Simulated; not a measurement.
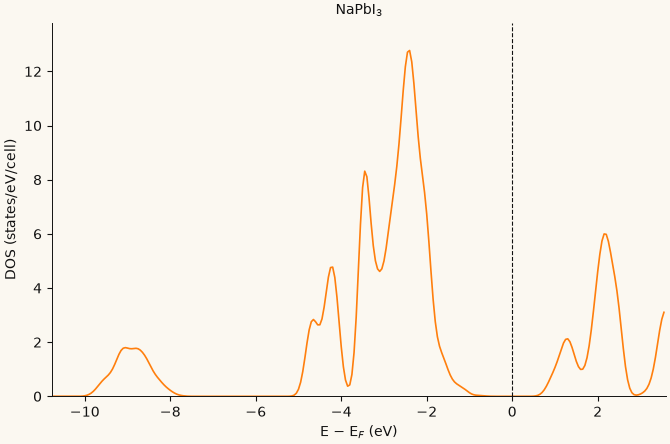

Density of states. Energies are counted from the Fermi level. The curve is built from the levels of the k mesh with Gaussians 0.3 eV wide, which also blur the band edges.

This input was run:

```
crystal:
  lattice:
    - [6.2635974104, 0.0, 0.0]
    - [0.0, 6.2635974104, 0.0]
    - [0.0, 0.0, 6.2635974104]
  atoms:
    - { symbol: Na, position: [0.0, 0.0, 0.0] }
    - { symbol: Pb, position: [0.5, 0.5, 0.5] }
    - { symbol: I, position: [0.5, 0.5, 0.0] }
    - { symbol: I, position: [0.5, 0.0, 0.5] }
    - { symbol: I, position: [0.0, 0.5, 0.5] }
kpoints:
  mp_grid: { grid: [6, 6, 6] }
  band_path:
    path: [[0.0, 0.0, 0.0], [0.0, 0.5, 0.0], [0.5, 0.5, 0.0], [0.5, 0.5, 0.5]]
    npoints: 1
hamiltonian:
  xc: r2scan
  dispersion: rvv10
scf:
  occupations: { method: fermi_dirac, width: 0.03 }
  n_extra_bands: 5
output:
  forces: true
  stress: true
  eigenvalues: true
```

Command:
```bash
dft run input.yaml --threads 2 --pin off --max-ram 2211MiB --backend cpu --events-out ev --progress --plain --runs-dir out
```

Is there a gap at the Fermi level, and how wide?

Answer. There is a gap; over the k points computed it is 1.58 eV (direct among those points).

Where is the tallest peak of the filled states in the window?

Answer. Within the window shown, the tallest peak of the filled states lies 1.6 eV under the valence-band top, at about 13 states per eV and cell.

How wide is the upper valence band?

Answer. The upper group of valence states starts about 4.1 eV under the valence-band top (which lies at −0.8 eV on this axis), with a gap beneath it; it holds about 18 electrons a cell.

Spin-orbit coupling is left out, which matters for Pb and I.

Cost: the r2SCAN+rVV10 single point behind this (5 atoms in its input) took 11 s of wall time on 2 threads of AMD EPYC 9R45 (Zen 5). The host was shared, so the time is rough. The program was a development build.
